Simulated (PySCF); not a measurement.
C₅H₅F₃O₂ (SMILES FC(F)(F)O/C=C/[C@H]1CO1)

Input

```
{"job": {"kind": "nmr", "xc": "PBE0", "basis": "pcSseg-1"}, "charge": 0, "multiplicity": 1}
F      3.788514    -0.300887    -1.136629
C      2.613397     0.037563    -0.622674
F      2.829215     0.363846     0.662990
F      2.240046     1.181532    -1.224052
O      1.763702    -0.959465    -0.793097
C      0.452668    -0.825013    -0.348117
C     -0.090211     0.207336     0.274101
C     -1.517976     0.199067     0.670249
C     -2.585856     0.182778    -0.342810
O     -2.275689    -0.944801     0.417882
H     -0.093676    -1.725953    -0.580762
H      0.450096     1.105934     0.528613
H     -1.729282     0.696512     1.613946
H     -2.312937     0.133560    -1.390521
H     -3.536426     0.655982    -0.124135
```

Run with:

```sh
OMP_NUM_THREADS=1 python probes_run.py task.json out
```

Geometry: GFN2-xTB.

The calculation used PBE0/pcSseg-1, SCF density, gas phase, non-relativistic (PySCF).

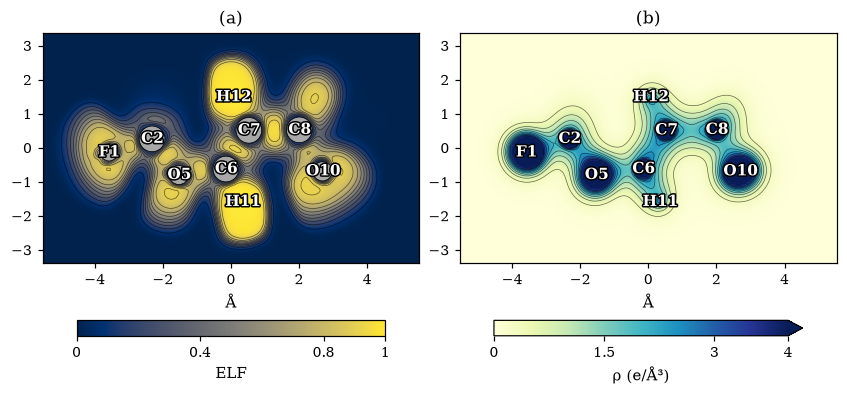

Figure 1. (a) ELF; (b) electron density on the plane of atoms C7, C8 and O10. Grey discs cover the atomic cores in the ELF map.

What does the map show?

The plane passes through F, C, O and H nuclei. C–O (1.32 Å): ρ is about 2.6 e/Å³ halfway; the ELF peaks at about 0.90 between the atoms; a polar covalent bond. C–C (1.32 Å): ρ at the midpoint is about 2.3 e/Å³; the ELF peaks at about 0.90 between the atoms: a short, multiple covalent bond. C–F (1.33 Å): ρ is about 2.5 e/Å³ halfway; the ELF peaks at about 0.85 between the atoms: a shared but strongly polarised pair. C–H (1.08 Å): the density is about 2 e/Å³ at the midpoint; the ELF climbs to about 1 towards the hydrogen, as it does in any bond to H (a covalent bond by its length). C–O (1.39 Å): the density is about 2.1 e/Å³ at the midpoint, with its minimum of 1.7 e/Å³ about 0.5 Å from C; the ELF peaks at about 0.90 between the atoms; a shared but strongly polarised pair. The ELF also peaks beside O5, O10 and F1, away from the bonds: lone-pair regions.

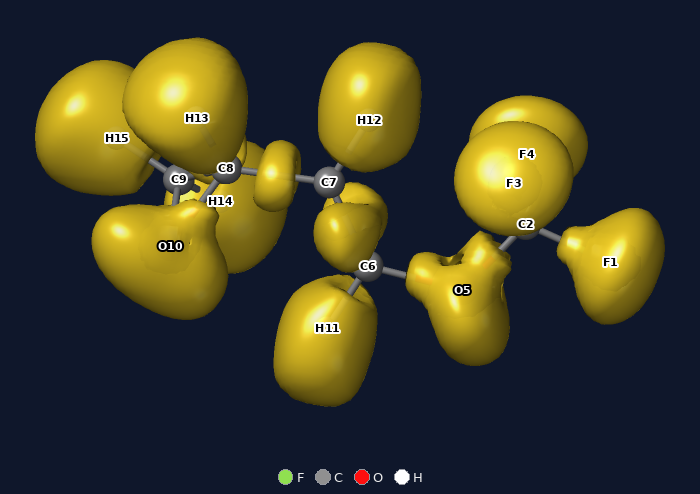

Figure 2. Isosurface of the electron localisation function at 0.75 (yellow), seen at a tilt. Core shells and regions of very low density are left out.

Describe the localisation domains.

At this value the surface marks out three regions between bonded C–C atoms (shared pairs), five regions around hydrogen nuclei, three regions on F in which the atom's valence shell and bonds are merged and two regions on O in which the atom's valence shell and bonds are merged.

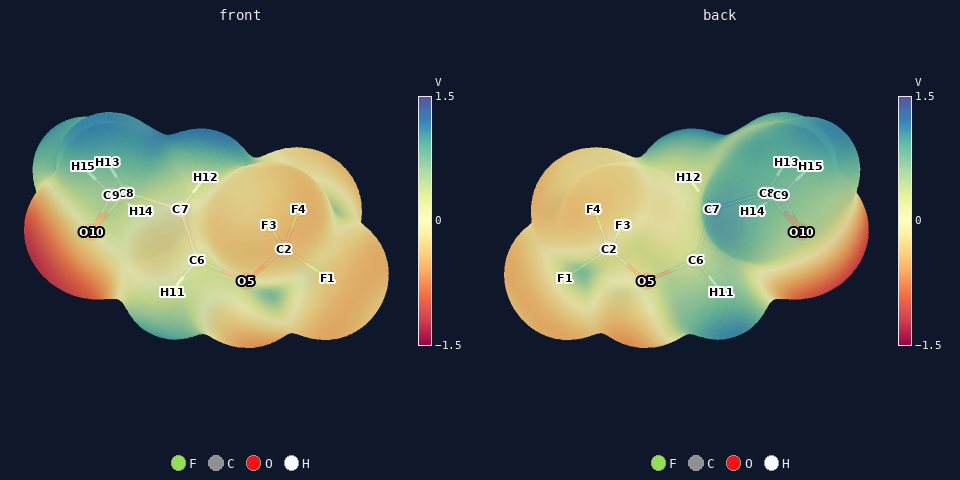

Figure 3. The molecular electrostatic potential painted on the density surface at 0.002 e/bohr³, seen from the front and from behind; red is negative and blue positive.

Which sites attract a positive test charge, and which a negative one?

A positive charge is drawn to the negative regions and a negative charge to the positive ones. The most negative region (about −1.2 V, or −28 kcal/mol for a unit charge) lies over O10, the most positive (about +1.2 V, or +28 kcal/mol for a unit charge) over C7, C8, H12 and H13. O10 is a likely acceptor of a hydrogen bond.

What dipole moment does the calculation give?

Its dipole moment is 2.43 D.

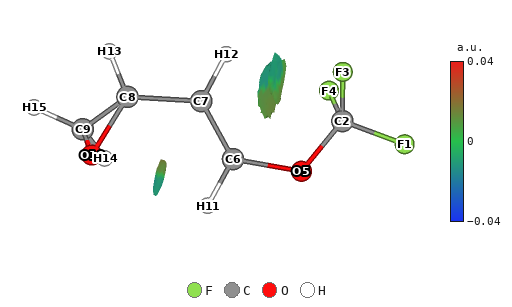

Figure 4. Non-covalent interaction (NCI) plot: the surface where the reduced density gradient is 0.5, for densities under 0.05 a.u., coloured by sign(λ₂)ρ; seen at a tilt.

Which non-covalent interactions does the plot reveal?

- Between O10 and C8 on one side and C6 and H11 on the other: a weak contact, attractive (blue-green) on one side and crowded (olive to red) on the other
- Near H12, C7 and C2: mostly steric crowding (olive to red)

Run time: a run of the PBE0/pcSseg-1 NMR shielding calculation behind this (15 atoms in its input) needed 59 s (wall time) on one thread of Intel Xeon at 2.7 GHz, with a peak memory of 0.84 GiB. The host was shared with other jobs, which can slow a run.
